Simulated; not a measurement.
## Changed inputs in constrained RPA: IrSe2 (1T sheet)

What does U in IrSe2 (1T sheet) depend on besides the window?

Calculated with an electronic-structure code; constrained RPA on PBE, plane waves, PAW.

## Step 1: Starting point

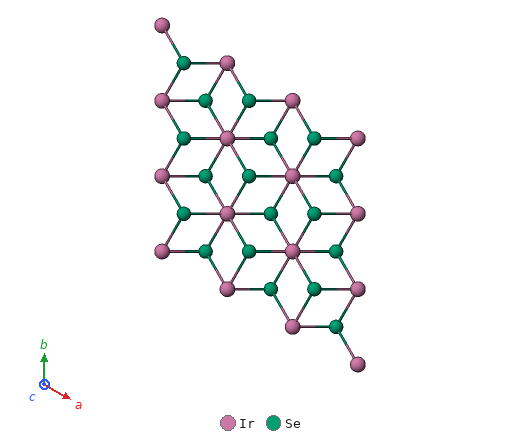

The starting structure, seen from above (iridium pink, selenium teal). 3×3×1 cells are drawn. Some periodic images of atoms are drawn too.

The cell holds 3 atoms: 1 Ir and 2 Se. Its edges and angles: a = 3.696 Å, b = 3.696 Å, c = 29.947 Å, α = 90.0°, β = 90.0°, γ = 120.0°. Vacuum lies along c.

The structure was relaxed with PBE. The structure was generated from a model, not taken from a measurement. The runs that relaxed it are not among those shown. The program's search for lower electronic states was switched off, so nothing shows that the state found is the lowest. Spin-orbit coupling is left out unless a step names it. The default PAW set here is soft_2. Its files were made with PBE. The Coulomb interaction is cut off across the vacuum.

## Step 2: Base: Ir t2g + anion p, bands v9 to v1, 6×6×1 mesh, medium accuracy

Constrained RPA screens the interaction with every transition except those inside the target bands, which a later many-body model would treat itself.

File input.yaml:

```yaml
crystal:
  lattice:
    - [2.61333811, -2.61333811, 0.0]
    - [-2.61333811, 0.0, -2.61333811]
    - [17.28985399, 17.28985399, -17.28985399]
  atoms:
    - { symbol: Ir, position: [0.0, 0.0, 0.3184544851] }
    - { symbol: Se, position: [0.3333333333, 0.6666666667, 0.362301623] }
    - { symbol: Se, position: [0.6666666667, 0.3333333333, 0.2746073471] }
  periodic: [true, true, false]
kpoints:
  mp_grid: { grid: [6, 6, 1] }
hamiltonian:
  xc: pbe
scf:
  occupations: { method: gaussian, width: 0.08 }
  n_extra_bands: 19
  max_iter: 150
  lower_state_search: "off"
output:
  crpa:
    kmesh: [6, 6, 1]
    target_bands: [v9, v1]
    projections:
      - { species: Ir, l: d, shell: 5, orbitals: [dxz, dyz, dxy] }
      - { species: Se, l: p, shell: 4 }
  local_orbitals:
    kmesh: [12, 12, 1]
    orbitals:
      - { species: Ir, l: d, shell: 5, orbitals: [dxz, dyz, dxy] }
      - { species: Se, l: p, shell: 4 }
    window: { bands: [v9, v1] }
    seedname: lo
```

Run with:

```console
$ dft run input.yaml --threads 8 --pin off --max-ram 14745MiB --backend cpu --events-out ev --progress --plain --runs-dir out
```

Numbers of over 12 decimals in the logs are rounded to 6 here.

Output:

```text
scf.n_extra_bands = 19 over 25 filled bands (N_el = 49.0): the run solves 44 bands
Engine: dft, aarch64-unknown-linux-gnu
Pseudopotentials: kind: paw
Pseudopotential: Ir, paw, valence charge 17, recommended cutoff 420 eV (normal), Ir.paw
Pseudopotential: Se, paw, valence charge 16, recommended cutoff 420 eV (normal), Se.paw
Functional definition: PBE
  parameter kappa = 0.804
  parameter beta = 0.066725
  exchange = pbe_x(kappa = kappa, mu = beta*pi^2/3)
  correlation = pbe_c(beta = beta)
Crystal: 3 atoms, lattice volume = 354.245 Å³
Basis set: ecut = 420 eV, 6929 PW (Γ)
Bands: 44, of which v1, the nominal top of the filled ones, is band 25 counted from 1 (24 counted from 0)
Symmetry: 12 space group operations
Space group: P-3m1 (ITA 164), of the structure as read, at distance tolerance 7.1e-5 Å
k-points: 7 of 36
Non-local potential: Ir, projectors of the file, l = 0: 3, l = 1: 2, l = 2: 2, l = 3: 1
Non-local potential: Se, projectors of the file, l = 0: 2, l = 1: 2, l = 2: 3, l = 3: 1
PAW form: soft (Blöchl's): semilocal exchange-correlation on the pseudo side does not see the compensation charge
PAW one-centre angular grid: Ir, 590 points (default); XC on 64 Gauss nodes
PAW one-centre angular grid: Se, 590 points (default); XC on 64 Gauss nodes
Initial density: superposition of atomic densities (neutral atoms: chi_scale 0, normalization atom), corrected by the library's trained network
Initial wavefunctions: pseudopotential atomic-orbital guess
Functional: x = pbe(κ = 0.804, μ = 0.219515), c = pbe(β = 0.066725)
SCF iter   1: F=—  HF=-22874.015047 eV  |F-HF|=—  |Δ(HF+E_count)|=         —  Δρ=2.60e-3  dr2=2.61e-2  ethr=1.77e-3  ⟨swp⟩=11.4  Hψ=2051  notcnv=0  defer=51
preconditioner: auto → LDOS  [insulator: Δε(μ)=0.133 eV  Ē_g=12.882 eV  σ=0.080 eV  W_gap=0.76  n_scr=18 (ndim 8)  ℏωp=9.0 eV  f_vac=0.792  D(μ)=2.92/eV (n_scr^D=10)  ε∞_Penn≈1.5  β→1.0]
SCF iter   2: F=—  HF=-22874.006986 eV  |F-HF|=—  |Δ(HF+E_count)|=   8.06e-3  Δρ=8.99e-4  dr2=5.04e-3  ethr=5.32e-5  ⟨swp⟩=3.3  Hψ=675  notcnv=0  defer=88
SCF iter   3: F=—  HF=-22874.006272 eV  |F-HF|=—  |Δ(HF+E_count)|=   7.14e-4  Δρ=5.01e-4  dr2=1.32e-3  ethr=1.03e-5  ⟨swp⟩=3.0  Hψ=409  notcnv=0  defer=88
SCF iter   4: F=—  HF=-22874.006143 eV  |F-HF|=—  |Δ(HF+E_count)|=   1.29e-4  Δρ=1.89e-4  dr2=2.26e-4  ethr=2.68e-6  ⟨swp⟩=3.0  Hψ=326  notcnv=0  defer=88
SCF iter   5: F=—  HF=-22874.006148 eV  |F-HF|=—  |Δ(HF+E_count)|=   4.79e-6  Δρ=4.81e-5  dr2=6.75e-6  ethr=4.61e-7  ⟨swp⟩=3.0  Hψ=323  notcnv=0  defer=88
SCF iter   6: F=—  HF=-22874.006158 eV  |F-HF|=—  |Δ(HF+E_count)|=   1.03e-5  Δρ=1.21e-5  dr2=9.57e-7  ethr=1.38e-8  ⟨swp⟩=3.1  Hψ=497  notcnv=0  defer=88
[...]
cRPA screening: q 26/36 (q-point 12)
cRPA screening: q 28/36 (q-point 15)
cRPA screening: q 30/36 (q-point 16)
cRPA screening: q 34/36 (q-point 17)
cRPA screening: q 36/36 (q-point 22)
SCF converged after 7 iterations
Free energy (F): -22874.006159 eV
Harris-Foulkes:  -22874.006159 eV  (|F-HF|=4.42e-8)
Internal energy: -22873.991884 eV  (E = F + TS)
E sigma→0 (E₀):  -22873.999022 eV
Entropy (-TS):   -0.014275 eV (-4.758 meV/atom)
Fermi energy:    -5.418732 eV
--- Per-component energies (eV) ---
  E_band       = -1791.249945
  E_kinetic    = 858.809429
  E_local      = -119199.208367  (includes V_loc(G=0)·N_el)
  E_nonlocal   = -1115.555151
  E_hartree    = 58978.473198
  E_xc         = -474.890805
  E_vxc        = -494.425992  (∫ρ·V_xc dr)
  E_paw        = -13048.195067  (= ΣΔE_a)
  E_vpaw       = 202.212163  (= ΣTr[D̂ρ^β])
  E_aug_tail   = -0.001092  (compensation charges beyond the density's cutoff)
  E_ewald      = 51126.575970
  E_smearing   = -0.014275  (= −TS)
  E_closure    = 0.000000  (closes the sum)
  Σ components = -22874.006159   (vs F -22874.006159, Δ=0.00e0)
--- Band table (eV; the first three rows and the last of 7) ---
  k-point 0: bands = [... 21 lower, -6.2902, -5.9798, -5.6019, -5.6019, -1.9005, -1.9005, -0.9864, -0.4186, ... 15 higher]
  k-point 1: bands = [... 21 lower, -6.8070, -5.8552, -5.3803, -5.1459, -3.2486, -2.2698, -0.2610, 0.0035, ... 15 higher]
  k-point 2: bands = [... 21 lower, -7.1154, -6.4780, -5.8352, -5.5442, -3.0346, -2.3112, -0.3109, 1.0355, ... 15 higher]
  k-point 6: bands = [... 21 lower, -7.8782, -7.0004, -5.6434, -5.6434, -3.0607, -3.0607, 0.9287, 2.6572, ... 15 higher]
  the weakly bound empty levels are not read free of the cell's end (no_gap_told)
--- cRPA (band scheme, projected local orbitals): target bands 17..25 (1-based), 9 Wannier function(s), 6×6×1 mesh, 50 bands' worth read of 55 solved, ecut_chi 136.0 eV, v(q+G=0) probe_charge, pair densities all_electron ---
  χ-basis size per q: N_G = 1230..1317
  window electrons = 17.0000, filled by tetrahedron_uncorrected; constrained ε̄⁻¹(q = 0, 0) head = 0.569388; min gauge Gram eig = 0.3094
  Kanamori averages over each shell's own Wannier functions (sites counted from 0, functions from 1):
  Each shell's averages of U are screened by what lies outside the whole window alone: parameters of one model of all the shells.
    Site 0, 5D, 3 of 5 d orbitals (Wannier functions 1, 2, 3; wannier90's mr 2, 3, 5):
      screened: U = 3.5291 eV, U' = 2.6825 eV, J = 0.4055 eV
      screened, to within: U = 6.6e-3 eV, U' = 6.6e-3 eV, J = 7.5e-4 eV
      bare: V = 14.2052 eV, V' = 13.0093 eV, J = 0.5842 eV
    Site 1, 4P, 3 of 3 p orbitals (Wannier functions 4, 5, 6; wannier90's mr 1, 2, 3):
      screened: U = 3.2751 eV, U' = 2.3823 eV, J = 0.2782 eV
      screened, to within: U = 7.2e-3 eV, U' = 7.2e-3 eV, J = 1.2e-3 eV
      bare: V = 10.4710 eV, V' = 8.6562 eV, J = 0.4780 eV
    Site 2, 4P, 3 of 3 p orbitals (Wannier functions 7, 8, 9; wannier90's mr 1, 2, 3):
      screened: U = 3.2751 eV, U' = 2.3823 eV, J = 0.2782 eV
      screened, to within: U = 7.2e-3 eV, U' = 7.2e-3 eV, J = 1.2e-3 eV
      bare: V = 10.4710 eV, V' = 8.6562 eV, J = 0.4780 eV
  Hermiticity witness max|P − P†| over intra, direct and exchange elements: 1.60e-14 eV (screened), 7.01e-17 eV (bare)
  Reality witness max|Im| over intra, direct and exchange elements: 2.33e-12 eV (screened), 4.49e-12 eV (bare)
```

It took 5.3 min on 8 threads of Arm Neoverse V2, shared host; peak memory 3.2 GiB; 40 min of CPU time.

This step gave:

- U: 3.529 eV
- U prime (inter-orbital): 2.682 eV
- J: 0.4055 eV
- bare V: 14.21 eV
- bare J: 0.5842 eV
- stated bound on U: 0.006532 eV
- U over bare V: 0.2484
- electrons in the window: 17.00
- head of the constrained inverse dielectric matrix: 0.5694
- least eigenvalue of the projection's overlap: 0.3094
- target functions: 9
- bands in the sums: 50
- r.m.s. miss of the model bands: 0.001025 eV
- width of the target bands: 6.413 eV
- weight of the projected orbitals in the window: 0.9443

On the Ir t2g shell, screening brings the on-site interaction from 14.2 eV down to U = 3.53 eV.

## Step 3: Changed: 3×3×1 mesh

Edit input.yaml of step 2 so:

```diff
@@ -21,3 +21,3 @@
   crpa:
-    kmesh: [6, 6, 1]
+    kmesh: [3, 3, 1]
     target_bands: [v9, v1]
@@ -26,8 +26 @@
       - { species: Se, l: p, shell: 4 }
-  local_orbitals:
-    kmesh: [12, 12, 1]
-    orbitals:
-      - { species: Ir, l: d, shell: 5, orbitals: [dxz, dyz, dxy] }
-      - { species: Se, l: p, shell: 4 }
-    window: { bands: [v9, v1] }
-    seedname: lo
```

Output:

```text
[...]
Crystal: 3 atoms, lattice volume = 354.245 Å³
Basis set: ecut = 420 eV, 6929 PW (Γ)
Bands: 44, of which v1, the nominal top of the filled ones, is band 25 counted from 1 (24 counted from 0)
Symmetry: 12 space group operations
[...]
k-points: 7 of 36
[...]
SCF iter   1: F=—  HF=-22874.015047 eV  |F-HF|=—  |Δ(HF+E_count)|=         —  Δρ=2.60e-3  dr2=2.61e-2  ethr=1.77e-3  ⟨swp⟩=11.4  Hψ=2051  notcnv=0  defer=51
[...]
SCF iter   7: F=-22874.006159 eV  HF=-22874.006159 eV  |F-HF|=4.42e-8  |Δ(HF+E_count)|=   1.26e-6  Δρ=1.67e-6  dr2=1.57e-8  ethr=2.04e-10  ⟨swp⟩=20.4  Hψ=2539  notcnv=0
SCF 1 converged in 7 iterations: F = -22874.006159 eV  dr2 = 1.57e-8
[...]
NSCF: frozen V_eff on 3 k-points
[...]
cRPA screening: q 1/9
cRPA screening: q 2/9
cRPA screening: q 6/9 (q-point 5)
cRPA screening: q 8/9 (q-point 6)
SCF converged after 7 iterations
[...]
k-point 6: bands = [... 21 lower, -7.8782, -7.0004, -5.6434, -5.6434, -3.0607, -3.0607, 0.9287, 2.6572, ... 15 higher]
  the weakly bound empty levels are not read free of the cell's end (no_gap_told)
[...]
χ-basis size per q: N_G = 1230..1317
[...]
Site 0, 5D, 3 of 5 d orbitals (Wannier functions 1, 2, 3; wannier90's mr 2, 3, 5):
      screened: U = 3.6614 eV, U' = 2.8102 eV, J = 0.4077 eV
      screened, to within: U = 8.0e-3 eV, U' = 8.0e-3 eV, J = 8.5e-4 eV
      bare: V = 14.2749 eV, V' = 13.0773 eV, J = 0.5847 eV
    Site 1, 4P, 3 of 3 p orbitals (Wannier functions 4, 5, 6; wannier90's mr 1, 2, 3):
      screened: U = 3.3547 eV, U' = 2.4707 eV, J = 0.2740 eV
      screened, to within: U = 8.3e-3 eV, U' = 8.3e-3 eV, J = 1.3e-3 eV
      bare: V = 10.5436 eV, V' = 8.7533 eV, J = 0.4700 eV
    Site 2, 4P, 3 of 3 p orbitals (Wannier functions 7, 8, 9; wannier90's mr 1, 2, 3):
      screened: U = 3.3547 eV, U' = 2.4707 eV, J = 0.2740 eV
      screened, to within: U = 8.3e-3 eV, U' = 8.3e-3 eV, J = 1.3e-3 eV
      bare: V = 10.5436 eV, V' = 8.7533 eV, J = 0.4700 eV
[...]
[key lines of the parts left out:]
Free energy (F): -22874.006159 eV
Fermi energy:    -5.418732 eV
```

Elapsed: 42 s, on 8 threads; peak memory 3 GiB.

Numbers from this step:

| Item | Value |
| --- | --- |
| U | 3.661 eV |
| U prime (inter-orbital) | 2.810 eV |
| J | 0.4077 eV |
| bare V | 14.27 eV |
| bare J | 0.5847 eV |
| stated bound on U | 0.007918 eV |
| U over bare V | 0.2565 |
| electrons in the window | 17.00 |
| head of the constrained inverse dielectric matrix | 0.5723 |
| least eigenvalue of the projection's overlap | 0.3094 |
| target functions | 9 |
| bands in the sums | 50 |
| width of the target bands | 6.413 eV |
| weight of the projected orbitals in the window | 0.9443 |

On the Ir t2g shell, screening brings the on-site interaction from 14.3 eV down to U = 3.66 eV.

## Step 4: Changed: sums over states on smooth products

Edit input.yaml of step 3 so:

```diff
@@ -21,3 +21,3 @@
   crpa:
-    kmesh: [3, 3, 1]
+    kmesh: [6, 6, 1]
     target_bands: [v9, v1]
@@ -26 +26,5 @@
       - { species: Se, l: p, shell: 4 }
+    accuracy: sum_over_states
+    pair_densities: pseudo
+    n_empty_bands: 50
+    ecut_chi: 136
```

Output:

```text
[...]
Crystal: 3 atoms, lattice volume = 354.245 Å³
Basis set: ecut = 420 eV, 6929 PW (Γ)
Bands: 44, of which v1, the nominal top of the filled ones, is band 25 counted from 1 (24 counted from 0)
Symmetry: 12 space group operations
[...]
k-points: 7 of 36
[...]
screened: U = 3.7245 eV, U' = 2.6922 eV, J = 0.4853 eV
      bare: V = 14.2052 eV, V' = 13.0093 eV, J = 0.5842 eV
    Site 1, 4P, 3 of 3 p orbitals (Wannier functions 4, 5, 6; wannier90's mr 1, 2, 3):
      screened: U = 3.5112 eV, U' = 2.4275 eV, J = 0.3327 eV
      bare: V = 10.4710 eV, V' = 8.6562 eV, J = 0.4780 eV
    Site 2, 4P, 3 of 3 p orbitals (Wannier functions 7, 8, 9; wannier90's mr 1, 2, 3):
      screened: U = 3.5112 eV, U' = 2.4275 eV, J = 0.3327 eV
      bare: V = 10.4710 eV, V' = 8.6562 eV, J = 0.4780 eV
[...]
[key lines of the parts left out:]
SCF converged after 7 iterations
Free energy (F): -22874.006159 eV
Fermi energy:    -5.418732 eV
```

Wall time 23 s (8 threads); peak memory 1.1 GiB.

This variant gives U = 3.72 eV against 3.53 eV. It is a finite sum over empty states with no bound on its error and stays out of the table below.

## Step 5: Changed: sums over states

Edit input.yaml of step 4 so:

```diff
@@ -27,4 +27,3 @@
     accuracy: sum_over_states
-    pair_densities: pseudo
     n_empty_bands: 50
-    ecut_chi: 136
+    ecut_chi: 70
```

Output:

```text
[...]
Crystal: 3 atoms, lattice volume = 354.245 Å³
Basis set: ecut = 420 eV, 6929 PW (Γ)
Bands: 44, of which v1, the nominal top of the filled ones, is band 25 counted from 1 (24 counted from 0)
Symmetry: 12 space group operations
[...]
k-points: 7 of 36
[...]
screened: U = 3.5726 eV, U' = 2.6339 eV, J = 0.4455 eV
      bare: V = 14.2052 eV, V' = 13.0093 eV, J = 0.5842 eV
    Site 1, 4P, 3 of 3 p orbitals (Wannier functions 4, 5, 6; wannier90's mr 1, 2, 3):
      screened: U = 3.4703 eV, U' = 2.4069 eV, J = 0.3259 eV
      bare: V = 10.4710 eV, V' = 8.6562 eV, J = 0.4780 eV
    Site 2, 4P, 3 of 3 p orbitals (Wannier functions 7, 8, 9; wannier90's mr 1, 2, 3):
      screened: U = 3.4703 eV, U' = 2.4069 eV, J = 0.3259 eV
      bare: V = 10.4710 eV, V' = 8.6562 eV, J = 0.4780 eV
[...]
[key lines of the parts left out:]
SCF converged after 7 iterations
Free energy (F): -22874.006159 eV
Fermi energy:    -5.418732 eV
```

The job ended after 23 s (8 threads; peak memory 1.2 GiB; 2.8 min of CPU time).

This variant gives U = 3.57 eV against 3.53 eV. It is a finite sum over empty states with no bound on its error and stays out of the table below.

(Continued in part 2 of 2.)

[Paths, hosts, dates, memory and timing lines, banners, echoed tables and standing remarks are left out of the program output.]

[Logs are printed without paths, hosts, clocks, repeated set-up lines and the standing remarks that a program may print on its own settings, such as how far it seeks lower states.]

[Runs of the session that timed out or met a known fault of the program may be left out.]

[Hosts, paths, dates, database ids (printed as entryN), source tags and the programs' standing remarks are cut or masked in the printed files.]
